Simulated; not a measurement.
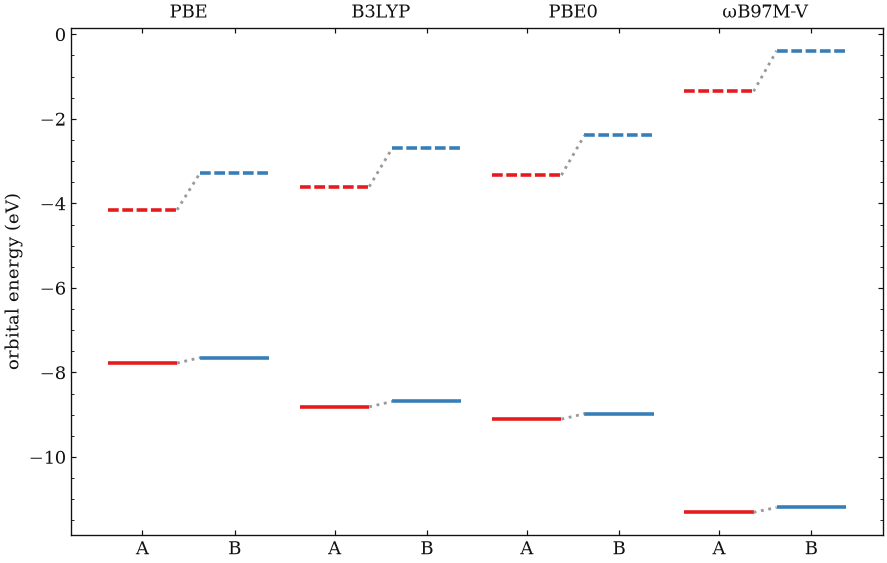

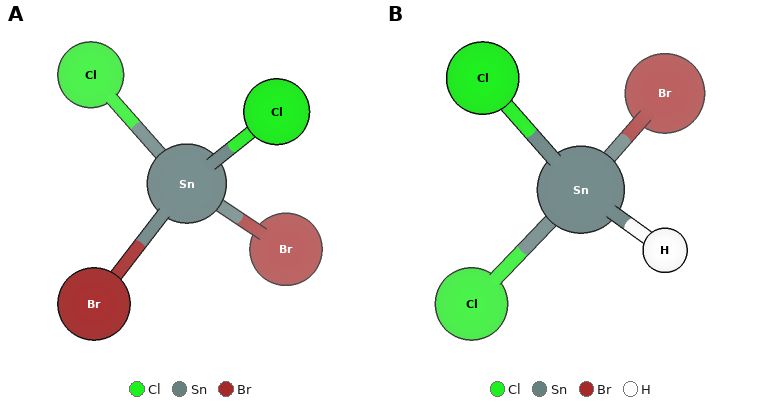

One change: A, SnBr₂Cl₂ (SMILES [Cl][Sn]([Cl])([Br])[Br]), becomes B, SnHBrCl₂ (SMILES [Cl][SnH]([Cl])[Br]). Br on Sn is replaced by H. HOMO (solid) and LUMO (dashed) computed in def2-TZVPP at PBE0-D4/def2-TZVP geometries, both minima by their frequencies, gas phase.

### What does the change do to HOMO and LUMO?

PBE: the HOMO rises by 0.13 eV, the LUMO rises by 0.88 eV, and the separation goes from 3.62 to 4.37 eV. B3LYP: the HOMO rises by 0.13 eV, the LUMO rises by 0.91 eV, and the separation goes from 5.21 to 6.00 eV. PBE0: the HOMO rises by 0.13 eV, the LUMO rises by 0.94 eV, and the separation goes from 5.77 to 6.59 eV. ωB97M-V: the HOMO rises by 0.12 eV, the LUMO rises by 0.96 eV, and the separation goes from 9.96 to 10.81 eV.

### Do the functionals agree on the effect?

They agree on the direction for both levels; the HOMO shift lies between 0.12 and 0.13 eV and the LUMO shift between 0.88 and 0.96 eV, while the separations themselves differ by up to 6.4 eV between functionals.

Caveats: core potentials past krypton; spin-orbit coupling is left out, and with Sn it can shift these values.
